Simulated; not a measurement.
# TiSe2 monolayer (2H) under uniaxial strain along a, the zigzag direction, with the width clamped, part 2 of 2

Aim: how do the optical modes of TiSe2 monolayer (2H) shift and split under this strain?

DFT PBE, scalar-relativistic, plane waves, PAW; PAW set soft_1.

So far. Step 4 (Tight relaxation): The largest force component left is 0.34 meV/Å, within the tolerances set.

**5. Zone-centre response at rest**

Phonons follow from the second derivative of the energy, found here by linear response.

The modes at rest are the reference of the series.

input.yaml reads:

```yaml
crystal:
  lattice:
    - [3.4935676251, 0.0, 0.0]
    - [-1.7467838126, 3.0255183131, 0.0]
    - [0.0, 0.0, 30.46]
  atoms:
    - { symbol: Ti, position: [0.3333333333, 0.6666666667, 0.3282994091] }
    - { symbol: Se, position: [0.6666666667, 0.3333333333, 0.3814392028] }
    - { symbol: Se, position: [0.6666666667, 0.3333333333, 0.2751596153] }
  periodic: [true, true, false]
kpoints:
  mp_grid: { grid: [9, 9, 1] }
hamiltonian:
  xc: pbe
  pseudopotentials: { kind: paw, paw: { folder: soft_1 } }
scf:
  occupations: { method: fixed }
output:
  eigenvalues: true
phonons:
  method: dfpt
```

Launch:

```
dft run input.yaml --threads 4 --pin off --max-ram 16384MiB --backend cpu --events-out ev --progress --plain --runs-dir out
```

Numbers of over 12 decimals in the logs are rounded to 6 here.

Output:

```text
Warning: crystal.symmetry: narrowed to the stabiliser of the run's FFT grids — unitary ops 12 → 6. A phonons.method: dfpt run fills in the rows of the dynamical matrix that it does not solve by its symmetry operations, which is exact only for operations that map its FFT grids onto themselves: filled in by any other, the frequencies could depend on the order in which like atoms are typed, or, by more than the grids' own error, on where the crystal sits among the grids' points. Excluded: 6 operations. The run can therefore solve more perturbations, solve them on more k-points, or both, and cost more. [rest of the remark cut]
[...]
Crystal: 3 atoms, lattice volume = 321.958 Å³
Basis set: ecut = 420 eV, 6251 PW (Γ), exchange–correlation on 48×48×432 points (8 copies of the dense FFT grid, shifted against one another)
Bands: 27, of which v1, the nominal top of the filled ones, is band 22 counted from 1 (21 counted from 0)
Symmetry: 12 space group operations
k-points: 25 of 81 (irreducible under 2 space group operations, time reversal used)
[...]
SCF iter   1: F=—  HF=-13441.308217 eV  |F-HF|=—  |Δ(HF+E_count)|=         —  Δρ=2.27e-2  dr2=2.01e0  ethr=3.10e-3  ⟨swp⟩=6.1  Hψ=2824  notcnv=0  defer=52
[...]
SCF iter  12: F=-13440.854217 eV  HF=-13440.854217 eV  |F-HF|=2.36e-11  |Δ(HF+E_count)|=   1.10e-9  Δρ=6.31e-8  dr2=6.54e-11  ethr=1.00e-12  ⟨swp⟩=21.6  Hψ=5905  notcnv=0
SCF 1 converged in 12 iterations: F = -13440.854217 eV  dr2 = 6.54e-11
[...]
DFPT response loops at Γ: preconditioner auto → none (the input reference at scf.mixing.eps_inf says where Resta's filter doesn't serve); β = 0.50; Broyden in place of MSR1
SCF converged after 12 iterations
Free energy (F): -13440.854217 eV
[...]
Internal energy: -13440.854217 eV  (E = F + TS)
E sigma→0 (E₀):  -13440.854217 eV
Fermi energy:    -6.172241 eV
[...]
--- Band table (eV; the first three rows and the last of 25) ---
  k-point 0: bands = [... 18 lower, -7.0344, -6.7384, -6.1722, -6.1722, -4.6847, -3.0483, -3.0483, -2.8624, ... 1 higher]
  k-point 1: bands = [... 18 lower, -6.9972, -6.9648, -6.3834, -6.2252, -4.7950, -3.3300, -3.2210, -3.0461, ... 1 higher]
  k-point 2: bands = [... 18 lower, -7.7523, -6.8253, -6.7913, -6.4359, -5.1663, -3.4981, -3.4225, -3.3419, ... 1 higher]
  k-point 24: bands = [... 18 lower, -8.8421, -7.8179, -7.6396, -6.4674, -5.3232, -3.6824, -3.6004, -3.1229, ... 1 higher]
--- Phonons (Γ-DFPT): 6 representative perturbations + reference, on 25 of 81 k-points (Σ response iterations 29) ---
  ASR residual: 5.606e-5 → 0.000e0 eV/Å²; symmetrization residual: 1.546e-5 eV/Å²
  The last average, over the group as it would stand without the narrowing to the FFT grids, took up to 9.246e-7 eV/Å² of the zone centre's force constants
  ASR residual per site (eV/Å²): 4.20e-5 5.61e-5 5.02e-5
  Γ frequencies (cm⁻¹): 0.00 0.00 0.00 63.26 63.26 211.88 224.67 224.67 295.63
  non-analytic LO–TO correction: not included (Born effective charges unavailable; polar crystals: no LO–TO splitting at Γ)
```

It took 53 s on 4 threads of Arm Neoverse V1, shared host; peak memory 1.2 GiB.

In the SCF lines HF is the Harris–Foulkes energy and dr2 the Hartree energy of the density residual, in eV; the loop may stop once dr2 is under the threshold and the program's other checks hold. Hψ counts applications of the Hamiltonian.

Numbers from this step:

* sum-rule residual before enforcement: 5.61e-5 eV/Å²
* point group: -6m2
* highest optical mode at the zone centre (no LO-TO term): 295.6 cm⁻¹
* lowest optical zone-centre mode: 63.26 cm⁻¹

Without the LO-TO term. Patterns of degenerate modes are one choice out of their space. Modes at Γ, with each element's share of the kinetic energy:

| mode | frequency (cm⁻¹) | symmetry | Ti % | Se % |
| --- | --- | --- | --- | --- |
| 1 | 0.0 | acoustic | 23 | 77 |
| 2 | 0.0 | acoustic | 23 | 77 |
| 3 | 0.0 | acoustic | 23 | 77 |
| 4 | 63.3 | E'' | 0 | 100 |
| 5 | 63.3 | E'' | 0 | 100 |
| 6 | 211.9 | A1' | 0 | 100 |
| 7 | 224.7 | E' | 77 | 23 |
| 8 | 224.7 | E' | 77 | 23 |
| 9 | 295.6 | A2'' | 77 | 23 |

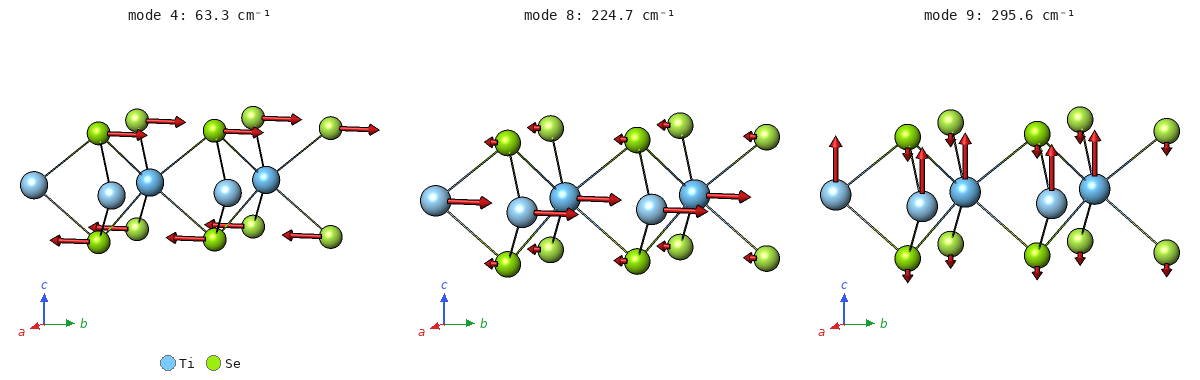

Displacement patterns of modes 4, 8 and 9 at Γ; arrows are exaggerated. 1×2×1 cells are drawn. Some periodic images of atoms are drawn too.

Before it was imposed, the acoustic sum rule was missed by 5.6e-5 eV/Å². Small misses are needed for a sound result but don't prove that mesh and cutoff are converged. The lowest optical mode is real, 63.3 cm⁻¹.

**6. Relaxation of a member: uniaxial strain of +5 % along a, the zigzag direction, with the width clamped**

The cell takes a uniaxial strain of +5 % along a, the zigzag direction, with the width clamped. The cell is held, and the atoms relax in it.

input.yaml reads:

```yaml
crystal:
  lattice:
    - [3.6682460065, 0.0, 0.0]
    - [-1.8341230032, 3.0255183131, 0.0]
    - [0.0, 0.0, 30.46]
  atoms:
    - { symbol: Ti, position: [0.331430879, 0.662861758, 0.3282994091] }
    - { symbol: Se, position: [0.6676178938, 0.3352357876, 0.3808953075] }
    - { symbol: Se, position: [0.6676178938, 0.3352357876, 0.2757035107] }
  periodic: [true, true, false]
kpoints:
  mp_grid: { grid: [9, 9, 1] }
hamiltonian:
  xc: pbe
  pseudopotentials: { kind: paw, paw: { folder: soft_1 } }
scf:
  occupations: { method: gaussian, width: 0.02 }
output:
  forces: true
  stress: true
  eigenvalues: true
relax:
  adjacent_minimum: "off"
  f_tol: 0.001
  max_steps: 60
```

Output:

```text
[...]
F+E_penalty+E_count = -13440.79778079 eV   max|allowed force component| = 5.310e-5 eV/Å
  cell:  # Å, volume = 338.0556 Å³
    - [3.6682460065, -3.031090500883914e-11, 0.0]
    - [-1.834123003225, 3.025518, 0.0]
    - [0.0, 0.0, 30.46]
  atoms:
    - { symbol: Ti, position: [0.331016, 0.662031, 0.3282994091] }
    - { symbol: Se, position: [0.667826, 0.335651, 0.380766] }
    - { symbol: Se, position: [0.667826, 0.335651, 0.275833] }
[key lines of the parts left out:]
SCF converged after 4 iterations
Free energy (F): -13440.797781 eV
Fermi energy:    -5.897874 eV
P = ½ c Tr σ = -2.2138 N/m
```

Elapsed: 28 s, on 4 threads; peak memory 0.72 GiB.

No atom moved by 0.005 Å in the relaxation.

This step gave:

- gap on the k-mesh: 0.5599 eV
- area per atom: 3.699 Å²

The largest force component left is 0.052 meV/Å.

**7. Zone-centre modes of the member: uniaxial strain of +5 % along a, the zigzag direction, with the width clamped**

The zone-centre modes follow for uniaxial strain of +5 % along a, the zigzag direction, with the width clamped.

input.yaml, the sections that differ from step 6:

```yaml
crystal:
  lattice:
    - [3.6682460065, 0.0, 0.0]
    - [-1.8341230032, 3.0255183131, 0.0]
    - [0.0, 0.0, 30.46]
  atoms:
    - { symbol: Ti, position: [0.3310156283, 0.6620312567, 0.3282994091] }
    - { symbol: Se, position: [0.6678255191, 0.3356510383, 0.3807656927] }
    - { symbol: Se, position: [0.6678255191, 0.3356510383, 0.2758331255] }
  periodic: [true, true, false]
scf:
  occupations: { method: fixed }
output:
  eigenvalues: true
phonons:
  method: dfpt
# kpoints, hamiltonian: as in step 6
# relax: removed
```

Output:

```text
[...]
Crystal: 3 atoms, lattice volume = 338.056 Å³
Basis set: ecut = 420 eV, 6537 PW (Γ), exchange–correlation on 60×60×432 points (8 copies of the dense FFT grid, shifted against one another)
Bands: 27, of which v1, the nominal top of the filled ones, is band 22 counted from 1 (21 counted from 0)
Symmetry: 4 space group operations
k-points: 25 of 81 (irreducible under 2 space group operations, time reversal used)
[...]
SCF iter   1: F=—  HF=-13441.268859 eV  |F-HF|=—  |Δ(HF+E_count)|=         —  Δρ=2.40e-2  dr2=2.43e0  ethr=3.10e-3  ⟨swp⟩=6.0  Hψ=2786  notcnv=0  defer=61
[...]
SCF iter  14: F=-13440.797781 eV  HF=-13440.797781 eV  |F-HF|=1.38e-10  |Δ(HF+E_count)|=  1.66e-10  Δρ=6.42e-8  dr2=3.18e-11  ethr=1.00e-12  ⟨swp⟩=20.9  Hψ=5506  notcnv=0
SCF 1 converged in 14 iterations: F = -13440.797781 eV  dr2 = 3.18e-11
[...]
SCF converged after 14 iterations
Free energy (F): -13440.797781 eV
[...]
Internal energy: -13440.797781 eV  (E = F + TS)
E sigma→0 (E₀):  -13440.797781 eV
Fermi energy:    -6.177829 eV
[...]
--- Band table (eV; the first three rows and the last of 25) ---
  k-point 0: bands = [... 18 lower, -7.1046, -6.5894, -6.4878, -6.2677, -4.7104, -3.3676, -3.2478, -3.2425, ... 1 higher]
  k-point 1: bands = [... 18 lower, -7.3462, -6.9252, -6.7064, -6.1968, -4.8203, -3.5521, -3.4192, -3.2981, ... 1 higher]
  k-point 2: bands = [... 18 lower, -7.6911, -7.2132, -7.1610, -6.3149, -5.1685, -3.7675, -3.5864, -3.5754, ... 1 higher]
  k-point 24: bands = [... 18 lower, -8.7255, -7.7841, -7.7735, -6.4817, -5.3863, -4.0848, -3.7485, -3.2491, ... 1 higher]
[...]
ASR residual: 3.914e-5 → 0.000e0 eV/Å²; symmetrization residual: 1.164e-5 eV/Å²
[...]
ASR residual per site (eV/Å²): 3.91e-5 8.74e-6 2.64e-5
  Γ frequencies (cm⁻¹): 0.00 0.00 0.00 34.74 52.03 205.66 222.57 224.85 273.95
[...]
```

Wall time 82 s (4 threads); peak memory 1.4 GiB.

Numbers from this step:

```yaml
sum_rule_residual_before_enforcement: 3.91e-5 eV/Å²
point_group: mm2
highest_optical_mode_at_the_zone_centre_no_lo_to_term: 273.9 cm⁻¹
lowest_optical_zone_centre_mode: 34.74 cm⁻¹
```

Without the LO-TO term. Patterns of degenerate modes are one choice out of their space. The modes at Γ (shares of kinetic energy by element, %):

| mode | frequency (cm⁻¹) | symmetry | Ti % | Se % |
| --- | --- | --- | --- | --- |
| 1 | 0.0 | acoustic | 23 | 77 |
| 2 | 0.0 | acoustic | 23 | 77 |
| 3 | 0.0 | acoustic | 23 | 77 |
| 4 | 34.7 | B1 | 0 | 100 |
| 5 | 52.0 | A2 | 0 | 100 |
| 6 | 205.7 | A1 | 13 | 87 |
| 7 | 222.6 | A1 | 64 | 36 |
| 8 | 224.8 | B2 | 77 | 23 |
| 9 | 273.9 | B1 | 77 | 23 |

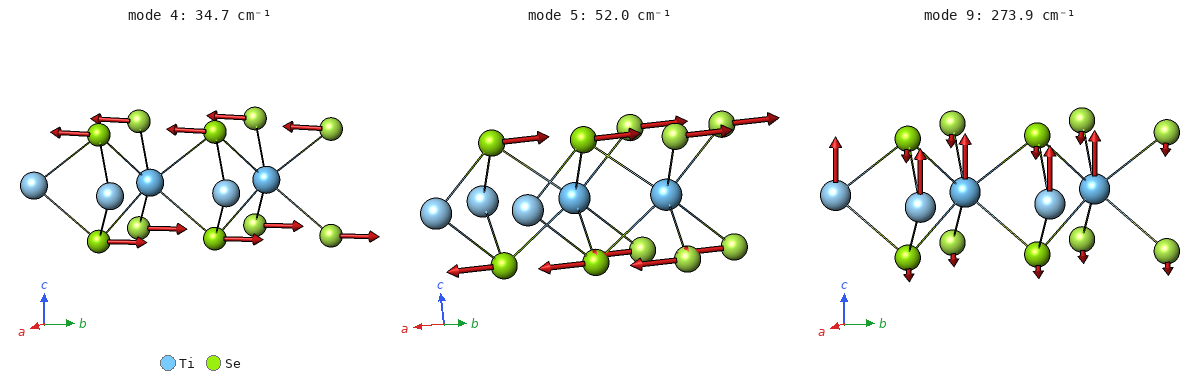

Displacement patterns of modes 4, 5 and 9 at Γ; arrows are exaggerated. 1×2×1 cells are drawn. Some periodic images of atoms are drawn too.

The lowest optical mode is real, 34.7 cm⁻¹, and the highest lies at 273.9 cm⁻¹.

Between step 5 and this run (strain 5 %) the value for the highest optical mode at the zone centre (no LO-TO term) moves from 296 cm⁻¹ to 274 cm⁻¹ (-7 %).

**8. Relaxation of a member: uniaxial strain of -3 % along a, the zigzag direction, with the width clamped**

The cell takes a uniaxial strain of -3 % along a, the zigzag direction, with the width clamped. The cell is held, and the atoms relax in it.

input.yaml reads:

```yaml
crystal:
  lattice:
    - [3.3887605962, 0.0, 0.0]
    - [-1.6943802982, 3.0255183131, 0.0]
    - [0.0, 0.0, 30.46]
  atoms:
    - { symbol: Ti, position: [0.3344765785, 0.6689531569, 0.3282994091] }
    - { symbol: Se, position: [0.6660950441, 0.3321900881, 0.3817224908] }
    - { symbol: Se, position: [0.6660950441, 0.3321900881, 0.2748763273] }
  periodic: [true, true, false]
kpoints:
  mp_grid: { grid: [9, 9, 1] }
hamiltonian:
  xc: pbe
  pseudopotentials: { kind: paw, paw: { folder: soft_1 } }
scf:
  occupations: { method: gaussian, width: 0.02 }
output:
  forces: true
  stress: true
  eigenvalues: true
relax:
  adjacent_minimum: "off"
  f_tol: 0.001
  max_steps: 60
```

Output:

```text
[...]
Crystal: 3 atoms, lattice volume = 312.299 Å³
Basis set: ecut = 420 eV, 6083 PW (Γ), exchange–correlation on 48×48×432 points (8 copies of the dense FFT grid, shifted against one another)
Bands: 27, of which v1, the nominal top of the filled ones, is band 22 counted from 1 (21 counted from 0)
Symmetry: 4 space group operations
[...]
--- Relaxed structure (5 steps of the walk, 5 accepted, 0 SCFs on fresh bases) ---
  F+E_penalty+E_count = -13440.83034132 eV   max|allowed force component| = 1.302e-4 eV/Å
  cell:  # Å, volume = 312.2990 Å³
    - [3.3887605962, 5.60030459844724e-11, 0.0]
    - [-1.69438029815, 3.025518, 0.0]
    - [0.0, 0.0, 30.46]
  atoms:
    - { symbol: Ti, position: [0.335079, 0.670158, 0.328299] }
    - { symbol: Se, position: [0.665794, 0.331588, 0.381868] }
    - { symbol: Se, position: [0.665794, 0.331588, 0.274731] }
[key lines of the parts left out:]
SCF converged after 4 iterations
Free energy (F): -13440.830341 eV
Fermi energy:    -5.759014 eV
P = ½ c Tr σ = 1.6241 N/m
```

The job ended after 25 s (4 threads; peak memory 0.69 GiB).

No atom moved by 0.005 Å in the relaxation.

Numbers from this step:

| Quantity | Value |
| --- | --- |
| gap on the k-mesh | 0.3198 eV |
| area per atom | 3.418 Å² |

The largest force component left is 0.13 meV/Å.

**9. Zone-centre modes of the member: uniaxial strain of -3 % along a, the zigzag direction, with the width clamped**

The zone-centre modes follow for uniaxial strain of -3 % along a, the zigzag direction, with the width clamped.

input.yaml, the sections that differ from step 8:

```yaml
crystal:
  lattice:
    - [3.3887605962, 1.0e-10, 0.0]
    - [-1.6943802982, 3.0255183131, 0.0]
    - [0.0, 0.0, 30.46]
  atoms:
    - { symbol: Ti, position: [0.3350788401, 0.6701576802, 0.3282994091] }
    - { symbol: Se, position: [0.6657939132, 0.3315878265, 0.3818679982] }
    - { symbol: Se, position: [0.6657939132, 0.3315878265, 0.2747308199] }
  periodic: [true, true, false]
scf:
  occupations: { method: fixed }
output:
  eigenvalues: true
phonons:
  method: dfpt
# kpoints, hamiltonian: as in step 8
# relax: removed
```

Output:

```text
[...]
Crystal: 3 atoms, lattice volume = 312.299 Å³
Basis set: ecut = 420 eV, 6083 PW (Γ), exchange–correlation on 48×48×432 points (8 copies of the dense FFT grid, shifted against one another)
Bands: 27, of which v1, the nominal top of the filled ones, is band 22 counted from 1 (21 counted from 0)
Symmetry: 4 space group operations
[...]
k-point 2: bands = [... 18 lower, -7.8020, -6.5604, -6.5119, -6.4860, -5.1771, -3.4496, -3.1739, -3.1725, ... 1 higher]
  k-point 24: bands = [... 18 lower, -8.7859, -7.8315, -7.5302, -6.4409, -5.2805, -3.5285, -3.3776, -3.0379, ... 1 higher]
[...]
ASR residual: 2.288e-5 → 0.000e0 eV/Å²; symmetrization residual: 1.026e-5 eV/Å²
[...]
ASR residual per site (eV/Å²): 5.08e-6 2.29e-5 1.05e-5
  Γ frequencies (cm⁻¹): 0.00 0.00 0.00 64.90 74.22 205.80 212.91 229.36 307.46
[...]
[key lines of the parts left out:]
SCF converged after 13 iterations
Free energy (F): -13440.830341 eV
Fermi energy:    -5.918478 eV
```

Run time: 67 s. Hardware: 4 threads; peak memory 1.2 GiB.

Numbers from this step:

```yaml
sum_rule_residual_before_enforcement: 2.29e-5 eV/Å²
highest_optical_mode_at_the_zone_centre_no_lo_to_term: 307.5 cm⁻¹
lowest_optical_zone_centre_mode: 64.9 cm⁻¹
```

Without the LO-TO term. Patterns of degenerate modes are one choice out of their space. The modes at Γ (shares of kinetic energy by element, %):

| mode | frequency (cm⁻¹) | symmetry | Ti % | Se % |
| --- | --- | --- | --- | --- |
| 1 | 0.0 | acoustic | 23 | 77 |
| 2 | 0.0 | acoustic | 23 | 77 |
| 3 | 0.0 | acoustic | 23 | 77 |
| 4 | 64.9 | A2 | 0 | 100 |
| 5 | 74.2 | B1 | 0 | 100 |
| 6 | 205.8 | B2 | 77 | 23 |
| 7 | 212.9 | A1 | 3 | 97 |
| 8 | 229.4 | A1 | 74 | 26 |
| 9 | 307.5 | B1 | 77 | 23 |

The lowest optical mode is real, 64.9 cm⁻¹, and the highest lies at 307.5 cm⁻¹.

Between step 5 and this run (strain -3 %) the value for the highest optical mode at the zone centre (no LO-TO term) moves from 296 cm⁻¹ to 307 cm⁻¹ (+4 %).

**10. The series together**

The members are set side by side, also those not shown above.

Energies are extrapolated to zero smearing, and E0 is that at rest; the cell is clamped and the atoms are relaxed. State of the crystal along the series:

| strain (%) | E - E0 (meV/atom) | gap on mesh (eV) |
| --- | --- | --- |
| -3 | 7.958 | 0.3198 |
| -2 | 3.464 | 0.4233 |
| -1 | 0.8468 | 0.521 |
| 0 | 0 | 0.6113 |
| 1 | 0.8168 | 0.6181 |
| 2 | 3.197 | 0.6117 |
| 3 | 7.05 | 0.5955 |
| 4 | 12.28 | 0.5781 |
| 5 | 18.81 | 0.5599 |

Optical modes are counted from below at rest and tracked from member to member by their patterns, and modes that stay within 0.3 cm⁻¹ of each other stand once; labels, where given, are those at rest, then, where named, those of the strained cell; the cell is clamped and the atoms are relaxed. Optical modes along the series:

| strain (%) | optical mode 1 E'' single part (cm⁻¹) | optical mode 2 E'' to A2 single part (cm⁻¹) | optical mode 3 A1' to A1 (cm⁻¹) | optical mode 4 E' to A1 single part (cm⁻¹) | optical mode 5 E' single part (cm⁻¹) | optical mode 6 A2'' (cm⁻¹) |
| --- | --- | --- | --- | --- | --- | --- |
| -3 | 74.22 | 64.9 | 212.9 | 229.4 | 205.8 | 307.5 |
| -2 | 70.86 | 64.84 | 212.7 | 227.6 | 215.6 | 303.7 |
| -1 | 67.2 | 64.3 | 212.4 | 226 | 221.3 | 299.7 |
| 0 | 63.26 | 63.26 | 211.9 | 224.7 | 224.7 | 295.6 |
| 1 | 58.93 | 61.8 | 211.2 | 223.7 | 226.5 | 291.4 |
| 2 | 54.12 | 59.95 | 210.1 | 223 | 227.2 | 287.1 |
| 3 | 48.7 | 57.69 | 208.8 | 222.6 | 227.1 | 282.8 |
| 4 | 42.4 | 55.06 | 207.3 | 222.5 | 226.2 | 278.4 |
| 5 | 34.74 | 52.03 | 205.7 | 222.6 | 224.8 | 273.9 |

Value and slope at zero strain of a cubic (a lower polynomial where under five rows exist) through the rows within 2 % of rest. Slopes at rest:

| mode | frequency (cm⁻¹) | shift per percent of strain (cm⁻¹) |
| --- | --- | --- |
| optical mode 1 E'' single part | 63.3 | -4.12 |
| optical mode 2 E'' to A2 single part | 63.3 | -1.26 |
| optical mode 3 A1' to A1 | 211.9 | -0.61 |
| optical mode 4 E' to A1 single part | 224.7 | -1.17 |
| optical mode 5 E' single part | 224.7 | 2.49 |
| optical mode 6 A2'' | 295.6 | -4.15 |

**11. Summary of results**

```yaml
members: 9
highest_optical_mode_at_the_zone_centre_no_lo_to_term_at_rest: 295.6 cm⁻¹
optical_mode_3_a1_to_a1_shift_per_percent: -0.61 cm⁻¹
optical_mode_4_e_to_a1_single_part_shift_per_percent: -1.17 cm⁻¹
optical_mode_5_e_single_part_shift_per_percent: 2.49 cm⁻¹
optical_mode_6_a2_shift_per_percent: -4.15 cm⁻¹
```

In words: The strain lowers the symmetry: the level at 224.7 cm⁻¹ splits, into 222.6 and 224.8 cm⁻¹ at +5 %. Within 2 % of rest several modes bend away from a straight line, so single slopes hold only near rest. The fastest shift in the table of slopes is -4.2 cm⁻¹ for each percent (optical mode 6 A2''). The width is clamped, so the contraction across the strain that a free sheet shows is left out. These are harmonic frequencies at zero temperature: anharmonic shifts, linewidths and thermal expansion are left out. The starting cell was built on a prototype and not taken from a measurement. Only the zone centre was solved, so an instability at another wavevector cannot show here. In a sheet the LO-TO splitting vanishes at the zone centre, so no such term is missing here.

[Logs are printed without paths, hosts, clocks, repeated set-up lines and the standing remarks that a program may print on its own settings, such as how far it seeks lower states.]

[Hosts, paths, dates, database ids (printed as entryN), source tags and the programs' standing remarks are cut or masked in the printed files.]
